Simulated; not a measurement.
# CdSiO2: what a guessed cell relaxes into, part 2 of 4

The task: take a trial cell of CdSiO2 to zero force and stress.

DFT PBE, scalar-relativistic, plane waves, PAW.

### 4 A loose first relaxation

input.yaml reads:

```yaml
crystal:
  lattice:
    - [1.61442969, 0.93209141, 5.19986586]
    - [-1.61442969, 0.93209141, 5.19986586]
    - [0.0, -1.86418283, 5.19986586]
  atoms:
    - { symbol: Cd, position: [0.0, 0.0, 0.0] }
    - { symbol: Si, position: [0.5, 0.5, 0.5] }
    - { symbol: O, position: [0.77984719, 0.77984719, 0.77984719] }
    - { symbol: O, position: [0.22015281, 0.22015281, 0.22015281] }
basis:
  ecutwfc: 420
kpoints:
  mp_grid: { grid: [6, 6, 6] }
hamiltonian:
  xc: pbe
scf:
  occupations: { method: gaussian, width: 0.1 }
  lower_state_search: "off"
output:
  forces: true
  stress: true
  eigenvalues: true
relax:
  adjacent_minimum: "off"
  f_tol: 0.04
  max_steps: 70
  cell: { stress_tol: 0.4 }
```

On the command line:

```bash
dft run input.yaml --threads 1 --pin off --max-ram 2048MiB --backend cpu --events-out ev --progress --plain --runs-dir out
```

What it wrote:

```text
Warning: RAYON_NUM_THREADS=1 ignored (pool sized by the plan → 1); use --threads N
basis.fft_grid_basis auto: the FFT boxes are laid along the combinations [[1, 0, -1], [0, 1, -1], [0, 0, 1]] of the cell's own vectors, 3.229, 3.229 and 5.524 Å long. The dense box has 24×24×40 points. Along the cell's own vectors, as sized, it would have 40×40×40, 2.78 times as many. Of the 12 symmetry operations that the crystal satisfies within crystal.symmetry.tolerance (time reversal apart; of a slab, those that keep its plane) the dense box along the cell's own vectors carries 12, and the one as laid loses 8 of those. basis.fft_grid_basis: typed keeps the cell's own vectors: state it where this run's energies or levels are differenced outside the engine with another run's, or held beside a run that keeps those vectors.
Engine: dft, aarch64-unknown-linux-gnu
Pseudopotentials: kind: paw
Pseudopotential: Cd, paw, valence charge 20, recommended cutoff 420 eV (normal), Cd.paw
Pseudopotential: Si, paw, valence charge 4, recommended cutoff 420 eV (normal), Si.paw
Pseudopotential: O, paw, valence charge 6, recommended cutoff 420 eV (normal), O.paw
Functional definition: PBE
  parameter kappa = 0.804
  parameter beta = 0.06672455060314922
  exchange = pbe_x(kappa = kappa, mu = beta*pi^2/3)
  correlation = pbe_c(beta = beta)
Crystal: 4 atoms, lattice volume = 46.948 Å³
Basis set: ecut = 420 eV, 923 PW (Γ), FFT grids on a1−a3, a2−a3, a3, exchange–correlation on 48×48×80 points (8 copies of the dense FFT grid, shifted against one another)
Bands: 22, of which v1, the nominal top of the filled ones, is band 18 counted from 1 (17 counted from 0)
Symmetry: 12 space group operations
Space group: R-3m (ITA 166), of the structure as read, at distance tolerance 3.6e-5 Å
k-points: 32 of 216
Non-local potential: Cd, projectors of the file, l = 0: 3, l = 1: 2, l = 2: 2, l = 3: 1
Non-local potential: Si, projectors of the file, l = 0: 2, l = 1: 2, l = 2: 2
Non-local potential: O, projectors of the file, l = 0: 2, l = 1: 2, l = 2: 1
PAW form: soft (Blöchl's): semilocal exchange-correlation on the pseudo side does not see the compensation charge
PAW one-centre angular grid: Cd, 590 points (default); XC on 64 Gauss nodes
PAW one-centre angular grid: Si, 110 points (default); XC on 64 Gauss nodes
PAW one-centre angular grid: O, 110 points (default); XC on 64 Gauss nodes
Initial density: superposition of atomic densities (neutral atoms: chi_scale 0, normalization atom), corrected by the library's trained network
Initial wavefunctions: pseudopotential atomic-orbital guess
Functional: x = pbe(κ = 0.804, μ = 0.2195149727645171), c = pbe(β = 0.06672455060314922)
SCF iter   1: F=—  HF=-10022.879373 eV  |F-HF|=—  |Δ(HF+E_count)|=         —  Δρ=8.14e-3  dr2=4.26e-2  ethr=1.77e-3  ⟨swp⟩=5.1  Hψ=3037  notcnv=0
preconditioner: auto → Kerker (q_TF=auto, 2.610 Å⁻¹)  [metal: Δε(μ)=0.028 eV  Ē_g=12.467 eV  σ=0.100 eV  W_gap=0.16  n_scr=16 (ndim 8)  ℏωp=28.7 eV  f_vac=0.000  D(μ)=1.83/eV (n_scr^D=16)]
SCF iter   2: F=—  HF=-10022.874169 eV  |F-HF|=—  |Δ(HF+E_count)|=   5.20e-3  Δρ=4.13e-3  dr2=1.50e-2  ethr=1.18e-4  ⟨swp⟩=1.0  Hψ=960  notcnv=0
SCF iter   3: F=—  HF=-10022.871740 eV  |F-HF|=—  |Δ(HF+E_count)|=   2.43e-3  Δρ=1.70e-3  dr2=1.96e-3  ethr=4.18e-5  ⟨swp⟩=1.3  Hψ=712  notcnv=0
SCF iter   4: F=—  HF=-10022.871303 eV  |F-HF|=—  |Δ(HF+E_count)|=   4.36e-4  Δρ=5.25e-4  dr2=1.74e-4  ethr=5.45e-6  ⟨swp⟩=2.0  Hψ=914  notcnv=0
SCF iter   5: F=—  HF=-10022.871272 eV  |F-HF|=—  |Δ(HF+E_count)|=   3.14e-5  Δρ=1.20e-4  dr2=7.47e-6  ethr=4.84e-7  ⟨swp⟩=2.8  Hψ=1142  notcnv=0
SCF iter   6: F=—  HF=-10022.871272 eV  |F-HF|=—  |Δ(HF+E_count)|=   2.58e-7  Δρ=4.64e-5  dr2=9.87e-7  ethr=2.08e-8  ⟨swp⟩=2.3  Hψ=1212  notcnv=0
SCF iter   7: F=-10022.871272 eV  HF=-10022.871272 eV  |F-HF|=2.84e-8  |Δ(HF+E_count)|=   2.24e-7  Δρ=1.20e-5  dr2=7.97e-8  ethr=2.78e-10  ⟨swp⟩=3.2  Hψ=2916  notcnv=0
SCF 1 converged in 7 iterations: F = -10022.871272 eV  dr2 = 7.97e-8
relax step   1: F+E_penalty+E_count = -10022.87127195 eV  Δ(F+E_penalty+E_count) = +0.000e0 eV  max|allowed force component| = 5.145e-1 eV/Å  Δτ_max = 0.0000 Å  P = +4.354 GPa  Ω = 46.948 Å³  (7 SCF iters, dr2 threshold 1.00e-7 eV, accepted)
[... from here on, the SCF cycles and remarks between the steps are left out ...]
relax step   2: F+E_penalty+E_count = -10023.33484203 eV  Δ(F+E_penalty+E_count) = -4.636e-1 eV  max|allowed force component| = 1.106e0 eV/Å  Δτ_max = 0.0221 Å  P = -1.091 GPa  Ω = 48.243 Å³  energy of the carried Pulay correction = -4.280e-3 eV  (8 SCF iters, dr2 threshold 4.00e-7 eV, accepted)
relax step   3: F+E_penalty+E_count = -10023.90501076 eV  Δ(F+E_penalty+E_count) = -5.702e-1 eV  max|allowed force component| = 1.379e0 eV/Å  Δτ_max = 0.0380 Å  P = -4.734 GPa  Ω = 49.002 Å³  energy of the carried Pulay correction = -6.738e-3 eV  (6 SCF iters, dr2 threshold 4.00e-7 eV, accepted)
relax step   4: F+E_penalty+E_count = -10024.51681742 eV  Δ(F+E_penalty+E_count) = -6.118e-1 eV  max|allowed force component| = 1.237e0 eV/Å  Δτ_max = 0.0413 Å  P = -6.922 GPa  Ω = 49.361 Å³  energy of the carried Pulay correction = -7.885e-3 eV  (6 SCF iters, dr2 threshold 4.00e-7 eV, accepted)
relax step   5: F+E_penalty+E_count = -10025.34961881 eV  Δ(F+E_penalty+E_count) = -8.328e-1 eV  max|allowed force component| = 3.945e-2 eV/Å  Δτ_max = 0.0674 Å  P = -0.591 GPa  Ω = 47.183 Å³  energy of the carried Pulay correction = -7.847e-4 eV  (9 SCF iters, dr2 threshold 4.00e-7 eV, accepted)
relax step   6: F+E_penalty+E_count = -10025.73462685 eV  Δ(F+E_penalty+E_count) = -3.850e-1 eV  max|allowed force component| = 8.369e-1 eV/Å  Δτ_max = 0.0234 Å  P = +4.436 GPa  Ω = 45.918 Å³  energy of the carried Pulay correction = +3.493e-3 eV  (8 SCF iters, dr2 threshold 4.00e-7 eV, accepted)
relax step   7: F+E_penalty+E_count = -10025.88773011 eV  Δ(F+E_penalty+E_count) = -1.531e-1 eV  max|allowed force component| = 1.852e-1 eV/Å  Δτ_max = 0.0150 Å  P = -0.608 GPa  Ω = 46.373 Å³  energy of the carried Pulay correction = +1.942e-3 eV  (7 SCF iters, dr2 threshold 4.00e-7 eV, accepted)
relax step   8: F+E_penalty+E_count = -10025.89291781 eV  Δ(F+E_penalty+E_count) = -5.188e-3 eV  max|allowed force component| = 2.125e-2 eV/Å  Δτ_max = 0.0076 Å  P = -0.368 GPa  Ω = 46.119 Å³  energy of the carried Pulay correction = +2.805e-3 eV  (6 SCF iters, dr2 threshold 4.00e-7 eV, accepted)
relax step   9: F+E_penalty+E_count = -10025.89329457 eV  Δ(F+E_penalty+E_count) = -3.768e-4 eV  max|allowed force component| = 6.442e-3 eV/Å  Δτ_max = 0.0003 Å  P = +0.090 GPa  Ω = 46.033 Å³  energy of the carried Pulay correction = +3.100e-3 eV  (5 SCF iters, dr2 threshold 4.00e-7 eV, accepted)
relax step  10: F+E_penalty+E_count = -10026.35741094 eV  Δ(F+E_penalty+E_count) = -4.641e-1 eV  max|allowed force component| = 5.988e-2 eV/Å  Δτ_max = 0.0000 Å  P = +9.208 GPa  Ω = 46.033 Å³  stress off target by 2.49e1 GPa  SCF on the basis re-selected at this cell (its energy is not comparable with the rows above)  (9 SCF iters)
relax step  11: F+E_penalty+E_count = -10026.58691053 eV  Δ(F+E_penalty+E_count) = -2.295e-1 eV  max|allowed force component| = 2.646e-2 eV/Å  Δτ_max = 0.0169 Å  P = +6.604 GPa  Ω = 47.438 Å³  energy of the carried Pulay correction = -5.515e-3 eV  (6 SCF iters, dr2 threshold 4.00e-7 eV, accepted)
relax step  12: F+E_penalty+E_count = -10026.74224839 eV  Δ(F+E_penalty+E_count) = -1.553e-1 eV  max|allowed force component| = 6.320e-2 eV/Å  Δτ_max = 0.0159 Å  P = +3.988 GPa  Ω = 48.933 Å³  energy of the carried Pulay correction = -1.116e-2 eV  (6 SCF iters, dr2 threshold 4.00e-7 eV, accepted)
relax step  13: F+E_penalty+E_count = -10026.83961864 eV  Δ(F+E_penalty+E_count) = -9.737e-2 eV  max|allowed force component| = 3.906e-2 eV/Å  Δτ_max = 0.0177 Å  P = +2.263 GPa  Ω = 50.319 Å³  energy of the carried Pulay correction = -1.635e-2 eV  (7 SCF iters, dr2 threshold 4.00e-7 eV, accepted)
relax step  14: F+E_penalty+E_count = -10026.88514441 eV  Δ(F+E_penalty+E_count) = -4.553e-2 eV  max|allowed force component| = 3.739e-2 eV/Å  Δτ_max = 0.0175 Å  P = +0.384 GPa  Ω = 51.798 Å³  energy of the carried Pulay correction = -2.174e-2 eV  (7 SCF iters, dr2 threshold 4.00e-7 eV, accepted)
relax step  15: F+E_penalty+E_count = -10026.88802825 eV  Δ(F+E_penalty+E_count) = -2.884e-3 eV  max|allowed force component| = 3.355e-2 eV/Å  Δτ_max = 0.0087 Å  P = +0.114 GPa  Ω = 52.333 Å³  energy of the carried Pulay correction = -2.375e-2 eV  (6 SCF iters, dr2 threshold 4.00e-7 eV, accepted)
relax step  16: F+E_penalty+E_count = -10027.01308304 eV  Δ(F+E_penalty+E_count) = -1.251e-1 eV  max|allowed force component| = 2.139e-2 eV/Å  Δτ_max = 0.0000 Å  P = +2.898 GPa  Ω = 52.333 Å³  stress off target by 6.39e0 GPa  SCF on the basis re-selected at this cell (its energy is not comparable with the rows above)  (8 SCF iters)
relax step  17: F+E_penalty+E_count = -10027.05829261 eV  Δ(F+E_penalty+E_count) = -4.521e-2 eV  max|allowed force component| = 8.573e-2 eV/Å  Δτ_max = 0.0161 Å  P = +0.303 GPa  Ω = 54.471 Å³  energy of the carried Pulay correction = -7.890e-3 eV  (7 SCF iters, dr2 threshold 4.00e-7 eV, accepted)
relax step  18: F+E_penalty+E_count = -10027.08617221 eV  Δ(F+E_penalty+E_count) = -2.788e-2 eV  max|allowed force component| = 7.679e-3 eV/Å  Δτ_max = 0.0181 Å  P = +0.322 GPa  Ω = 55.951 Å³  energy of the carried Pulay correction = -1.504e-2 eV  (7 SCF iters, dr2 threshold 4.00e-7 eV, accepted)
relax step  19: F+E_penalty+E_count = -10027.09303434 eV  Δ(F+E_penalty+E_count) = -6.862e-3 eV  max|allowed force component| = 3.730e-2 eV/Å  Δτ_max = 0.0159 Å  P = +0.352 GPa  Ω = 57.368 Å³  energy of the carried Pulay correction = -2.327e-2 eV  (7 SCF iters, dr2 threshold 4.00e-7 eV, accepted)
relax step  20: F+E_penalty+E_count = -10027.08845103 eV  Δ(F+E_penalty+E_count) = +4.583e-3 eV  max|allowed force component| = 1.317e-1 eV/Å  Δτ_max = 0.0026 Å  P = -0.412 GPa  Ω = 58.099 Å³  energy of the carried Pulay correction = -2.806e-2 eV  (6 SCF iters, dr2 threshold 4.00e-7 eV, accepted)
relax step  21: F+E_penalty+E_count = -10027.09047705 eV  Δ(F+E_penalty+E_count) = -2.026e-3 eV  max|allowed force component| = 2.525e-3 eV/Å  Δτ_max = 0.0016 Å  P = +0.017 GPa  Ω = 57.926 Å³  energy of the carried Pulay correction = -2.689e-2 eV  (6 SCF iters, dr2 threshold 4.00e-7 eV, accepted)
relax step  22: F+E_penalty+E_count = -10027.14026591 eV  Δ(F+E_penalty+E_count) = -4.979e-2 eV  max|allowed force component| = 8.047e-3 eV/Å  Δτ_max = 0.0000 Å  P = +0.586 GPa  Ω = 57.926 Å³  stress off target by 1.81e0 GPa  SCF on the basis re-selected at this cell (its energy is not comparable with the rows above)  (6 SCF iters)
relax step  23: F+E_penalty+E_count = -10027.14934269 eV  Δ(F+E_penalty+E_count) = -9.077e-3 eV  max|allowed force component| = 2.033e-3 eV/Å  Δτ_max = 0.0147 Å  P = +0.333 GPa  Ω = 59.579 Å³  energy of the carried Pulay correction = -5.578e-3 eV  (7 SCF iters, dr2 threshold 4.00e-7 eV, accepted)
relax step  24: F+E_penalty+E_count = -10027.14872283 eV  Δ(F+E_penalty+E_count) = +6.199e-4 eV  max|allowed force component| = 3.026e-2 eV/Å  Δτ_max = 0.0148 Å  P = +0.167 GPa  Ω = 61.226 Å³  energy of the carried Pulay correction = -1.233e-2 eV  (7 SCF iters, dr2 threshold 4.00e-7 eV, accepted)
relax step  25: F+E_penalty+E_count = -10027.14691390 eV  Δ(F+E_penalty+E_count) = +1.809e-3 eV  max|allowed force component| = 4.512e-5 eV/Å  Δτ_max = 0.0031 Å  P = -0.004 GPa  Ω = 61.692 Å³  energy of the carried Pulay correction = -1.449e-2 eV  (8 SCF iters, accepted)
relax step  26: F+E_penalty+E_count = -10027.16842844 eV  Δ(F+E_penalty+E_count) = -2.151e-2 eV  max|allowed force component| = 4.970e-3 eV/Å  Δτ_max = 0.0000 Å  P = +0.213 GPa  Ω = 61.692 Å³  stress off target by 7.23e-1 GPa  SCF on the basis re-selected at this cell (its energy is not comparable with the rows above)  (6 SCF iters)
relax step  27: F+E_penalty+E_count = -10027.16861104 eV  Δ(F+E_penalty+E_count) = -1.826e-4 eV  max|allowed force component| = 2.719e-2 eV/Å  Δτ_max = 0.0124 Å  P = +0.221 GPa  Ω = 63.168 Å³  energy of the carried Pulay correction = -4.650e-3 eV  (7 SCF iters, dr2 threshold 4.00e-7 eV, accepted)
relax step  28: F+E_penalty+E_count = -10027.16744739 eV  Δ(F+E_penalty+E_count) = +1.164e-3 eV  max|allowed force component| = 1.542e-2 eV/Å  Δτ_max = 0.0035 Å  P = +0.017 GPa  Ω = 63.752 Å³  energy of the carried Pulay correction = -6.704e-3 eV  (6 SCF iters, dr2 threshold 4.00e-7 eV, accepted)
relax step  29: F+E_penalty+E_count = -10027.16524198 eV  Δ(F+E_penalty+E_count) = +2.205e-3 eV  max|allowed force component| = 6.752e-3 eV/Å  Δτ_max = 0.0056 Å  P = +0.020 GPa  Ω = 64.428 Å³  energy of the carried Pulay correction = -9.260e-3 eV  (8 SCF iters, accepted)
relax step  30: F+E_penalty+E_count = -10027.17718457 eV  Δ(F+E_penalty+E_count) = -1.194e-2 eV  max|allowed force component| = 1.054e-2 eV/Å  Δτ_max = 0.0000 Å  P = +0.121 GPa  Ω = 64.428 Å³  stress off target by 3.84e-1 GPa  SCF on the basis re-selected at this cell (its energy is not comparable with the rows above)  (6 SCF iters)
basis re-selected at this cell: Δ(F+E_penalty+E_count) = -1.194e-2 eV, ΔP = +0.102 GPa vs the last step (what re-selecting the basis moved, of the pressure what is left beyond the Pulay correction that the steps carried, after the strain that the cell walked since its last selection, with what the two solves' SCF thresholds leave and, on support functions, any second-order correction that the steps lacked; it is no measure of the basis error at this ecutwfc). The dense FFT grid was sized anew with the basis: this SCF ran on 20×20×72 points, the steps before it on 20×20×64, so part of this shift can come from that change (see relax.cell in the input reference). This SCF's stress stands 3.84e-1 GPa from its target on what of the cell is left free (relax.cell.stress_tol is 4.00e-1 GPa) and its largest allowed force component is 1.05e-2 eV/Å (relax.f_tol is 4.00e-2 eV/Å): within both
SCF converged after 6 iterations
Free energy (F): -10027.177185 eV
Harris-Foulkes:  -10027.177185 eV  (|F-HF|=4.00e-11)
Internal energy: -10027.172154 eV  (E = F + TS)
E sigma→0 (E₀):  -10027.174669 eV
Entropy (-TS):   -0.005031 eV (-1.258 meV/atom)
Fermi energy:    9.049434 eV
--- Per-component energies (eV) ---
  E_band       = -549.546282
  E_kinetic    = 907.219248
  E_local      = -5689.309753  (includes V_loc(G=0)·N_el)
  E_nonlocal   = 148.611392
  E_hartree    = 2578.321451
  E_xc         = -382.694258
  E_vxc        = -461.296755  (∫ρ·V_xc dr)
  E_paw        = -4910.563196  (= ΣΔE_a)
  E_vpaw       = -611.419227  (= ΣTr[D̂ρ^β])
  E_aug_tail   = 0.004955  (compensation charges beyond the density's cutoff)
  E_ewald      = -2678.761992
  E_smearing   = -0.005031  (= −TS)
  E_closure    = 0.000000  (closes the sum)
  Σ components = -10027.177185   (vs F -10027.177185, Δ=0.00e0)
--- Forces (eV/Å), atoms counted from 1 ---
  atom   1  Cd    -0.00000000     0.00000000     0.00000000
  atom   2  Si     0.00000000     0.00000000    -0.00000000
  atom   3  O      0.00000000     0.00000000    -0.01054369
  atom   4  O      0.00000000    -0.00000000     0.01054369
  max |Σ_I F_I| component: 1.05e-30 eV/Å
--- Stress (GPa, compression-positive) ---
       -0.010166       0.000000      -0.000000
        0.000000      -0.010166      -0.000000
       -0.000000      -0.000000       0.384006
  P = ⅓ Tr σ = 0.1212 GPa (1.212 kbar)
--- Band table (eV; the first three rows and the last of 32) ---
  k-point 0: bands = ["-93.7359", "-54.8336", "-54.6887", "-54.6887", "-16.8317", "-13.1801", "-0.9256", "-0.4542", "0.0531", "0.0531", "0.9832", "0.9832", "1.6992", "1.6992", "2.4075", "2.7325", "2.7325", "3.2138", "8.2554", "9.6903", "11.7129", "14.4864"]
  k-point 1: bands = ["-93.7327", "-54.8299", "-54.7217", "-54.6971", "-16.3938", "-13.0481", "-0.5845", "-0.5612", "-0.1062", "-0.0255", "0.4130", "0.6065", "0.9206", "1.1062", "1.6956", "2.7951", "3.0099", "3.7341", "9.1857", "11.0884", "12.7810", "14.3949"]
  k-point 2: bands = ["-93.7262", "-54.8224", "-54.7875", "-54.7139", "-15.2452", "-12.9345", "-2.9436", "-1.2741", "-0.8240", "-0.0075", "0.2890", "0.5521", "0.7973", "1.2012", "1.5945", "2.6290", "3.5901", "5.2812", "11.4823", "11.7721", "13.6870", "15.4187"]
  k-point 31: bands = ["-93.7359", "-54.8336", "-54.6887", "-54.6887", "-16.8317", "-13.1801", "-0.9255", "-0.4463", "0.0531", "0.0531", "0.9832", "0.9832", "1.6991", "1.6991", "2.2938", "2.7324", "2.7324", "3.3604", "8.0089", "10.0374", "11.6753", "14.1322"]
--- Relaxed structure (25 steps of the walk, 25 accepted, 5 SCFs on fresh bases) ---
  F+E_penalty+E_count = -10027.17718457 eV   max|allowed force component| = 1.054e-2 eV/Å   (the final SCF, on the basis selected at the relaxed cell)
  cell:  # Å, volume = 64.4281 Å³
    - [1.3823612119469928, 0.7981066147153005, 9.732882179492558]
    - [-1.3823612119469928, 0.7981066147153005, 9.732882179492558]
    - [1.5344885421125223e-33, -1.5962132387893808, 9.732882178725129]
  atoms:
    - { symbol: Cd, position: [-4.830384290026267e-19, -4.830384290026265e-19, -4.830384272060198e-19] }
    - { symbol: Si, position: [0.5000000000000002, 0.5000000000000002, 0.5000000000000001] }
    - { symbol: O, position: [0.802593811211022, 0.802593811211022, 0.8025938112110218] }
    - { symbol: O, position: [0.19740618878897842, 0.19740618878897842, 0.1974061887889784] }
```

Run time: 63 s. Hardware: 1 thread of Arm Neoverse V2, shared host; peak memory 0.35 GiB.

Step by step:

| step | E - E(step 1) (eV/cell) | largest force component (eV/Å) | pressure (GPa) | volume (Å³) |
| --- | --- | --- | --- | --- |
| 1 | 0.0000 | 0.5145 | 4.35 | 46.95 |
| 2 | -0.4636 | 1.1060 | -1.09 | 48.24 |
| 3 | -1.0337 | 1.3791 | -4.73 | 49.00 |
| 4 | -1.6455 | 1.2370 | -6.92 | 49.36 |
| 5 | -2.4783 | 0.0395 | -0.59 | 47.18 |
| 6 | -2.8634 | 0.8369 | 4.44 | 45.92 |
| 7 | -3.0165 | 0.1852 | -0.61 | 46.37 |
| 8 | -3.0216 | 0.0213 | -0.37 | 46.12 |
| 9 | -3.0220 | 0.0064 | 0.09 | 46.03 |
| 10 | -3.4861 | 0.0599 | 9.21 | 46.03 |
| 11 | -3.7156 | 0.0265 | 6.60 | 47.44 |
| 12 | -3.8710 | 0.0632 | 3.99 | 48.93 |
| 13 | -3.9683 | 0.0391 | 2.26 | 50.32 |
| 14 | -4.0139 | 0.0374 | 0.38 | 51.80 |
| 15 | -4.0168 | 0.0336 | 0.11 | 52.33 |
| 16 | -4.1418 | 0.0214 | 2.90 | 52.33 |
| 17 | -4.1870 | 0.0857 | 0.30 | 54.47 |
| 18 | -4.2149 | 0.0077 | 0.32 | 55.95 |
| 19 | -4.2218 | 0.0373 | 0.35 | 57.37 |
| 20 | -4.2172 | 0.1317 | -0.41 | 58.10 |
| 21 | -4.2192 | 0.0025 | 0.02 | 57.93 |
| 22 | -4.2690 | 0.0080 | 0.59 | 57.93 |
| 23 | -4.2781 | 0.0020 | 0.33 | 59.58 |
| 24 | -4.2775 | 0.0303 | 0.17 | 61.23 |
| 25 | -4.2756 | 0.0000 | 0.00 | 61.69 |
| 26 | -4.2972 | 0.0050 | 0.21 | 61.69 |
| 27 | -4.2973 | 0.0272 | 0.22 | 63.17 |
| 28 | -4.2962 | 0.0154 | 0.02 | 63.75 |
| 29 | -4.2940 | 0.0068 | 0.02 | 64.43 |
| 30 | -4.3059 | 0.0105 | 0.12 | 64.43 |

Step 1 is the start. Steps 10, 16, 22, 26, 30 each repeat the geometry before them on a plane-wave basis chosen anew, so the energy can jump there without any move. The walk judges its steps with a correction for the finite basis (Pulay term) that this column leaves out, so accepted steps can climb here and lower ones be refused.

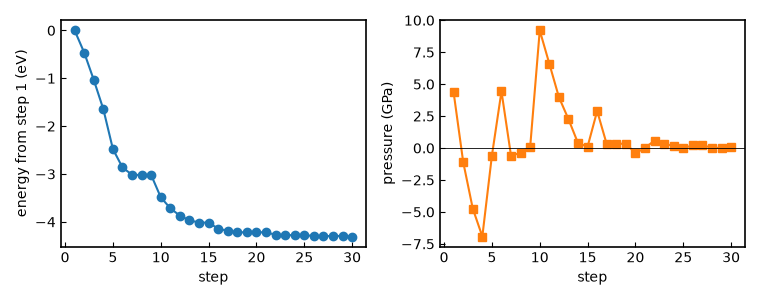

Energy and pressure along the relaxation.

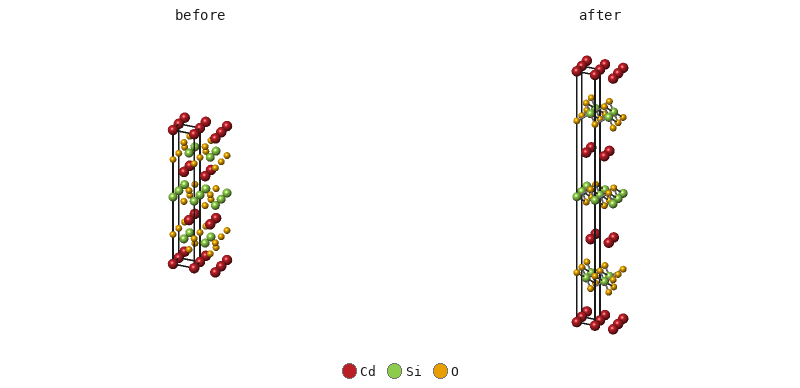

Before and after, at one scale.

Lengths and angles in the start's conventional setting:

|  | before | after | change |
| --- | --- | --- | --- |
| a (Å) | 3.229 | 2.765 | -14.4 % |
| b (Å) | 3.229 | 2.765 | -14.4 % |
| c (Å) | 15.600 | 29.199 | +87.2 % |
| volume (Å³/atom) | 11.74 | 16.11 | +37.2 % |
| shortest distance (Å) | 2.042 | 1.831 | -10.3 % |
| space group (0.01 Å) | R-3m | R-3m | same |

The end holds layers, chains or molecules that no bond joins, and this functional has no dispersion term, so the space between them comes out too large.

Forces and stress were held to the start's 12 operations: a distortion of lower symmetry was not tested.

### 5 Spin check on a coarse mesh

input.yaml reads:

```yaml
crystal:
  lattice:
    - [1.3823612119, 0.7981066178, 9.7328821792]
    - [-1.3823612119, 0.7981066178, 9.7328821792]
    - [0.0, -1.5962132357, 9.7328821792]
  atoms:
    - { symbol: Cd, position: [0.0, 0.0, 0.0] }
    - { symbol: Si, position: [0.5, 0.5, 0.5] }
    - { symbol: O, position: [0.8025938112, 0.8025938112, 0.8025938112], spin: 1.0 }
    - { symbol: O, position: [0.1974061888, 0.1974061888, 0.1974061888], spin: 1.0 }
basis:
  ecutwfc: 420
kpoints:
  mp_grid: { grid: [6, 6, 6] }
hamiltonian:
  xc: pbe
scf:
  occupations: { method: gaussian, width: 0.1 }
  lower_state_search: "off"
output:
  forces: true
  stress: true
  eigenvalues: true
  populations: true
magnetization:
  spin_polarized: true
```

On the command line:

```bash
dft run input.yaml --threads 1 --pin off --max-ram 2048MiB --backend cpu --events-out ev --progress --plain --runs-dir out
```

What it wrote (excerpt; [...] marks lines left out):

```text
[...]
SCF converged after 17 iterations
Magnetization: 0.0000 μB (18.0000 up, 18.0000 down)
Absolute magnetization: 0.0000 μB (∫|ρ↑−ρ↓|, with the PAW one-centre terms)
Spin contamination: 0.0000 ħ² per cell (⟨S²⟩ above its minimum at these occupations)
[...]
        0.000000      -0.010124      -0.000000
       -0.000000      -0.000000       0.384055
  P = ⅓ Tr σ = 0.1213 GPa (1.213 kbar)
--- Band table (eV; the first three rows and the last of 64) ---
[... band rows left out ...]
[...]
--- Löwdin populations: 4 sites ---
  site symbol       q [e]    m [muB]
     0     Cd     19.4710     0.0000
     1     Si      2.3908     0.0000
     2      O      6.7034    -0.0000
     3      O      6.7034    -0.0000
  spilling = 0.020317 (of n_electrons = 36.000000)
```

It took 11 s on 1 thread of Arm Neoverse V2, shared host; peak memory 0.37 GiB.

Site by site:

```
atom  Löwdin electrons
 Cd1             19.47
 Si2              2.39
  O3              6.70
  O4              6.70
```

The Löwdin counts miss 0.73 of the 36 electrons, which the atomic orbitals do not span, so they are no charges.

The same cell is solved with trial moments on O. The largest site moment that stays is 0.00 μB and the cell's total 0.00 μB. The workflow keeps spin only above 0.25 μB on a site, so the next run goes without spin.

[end of part 2 of 4]
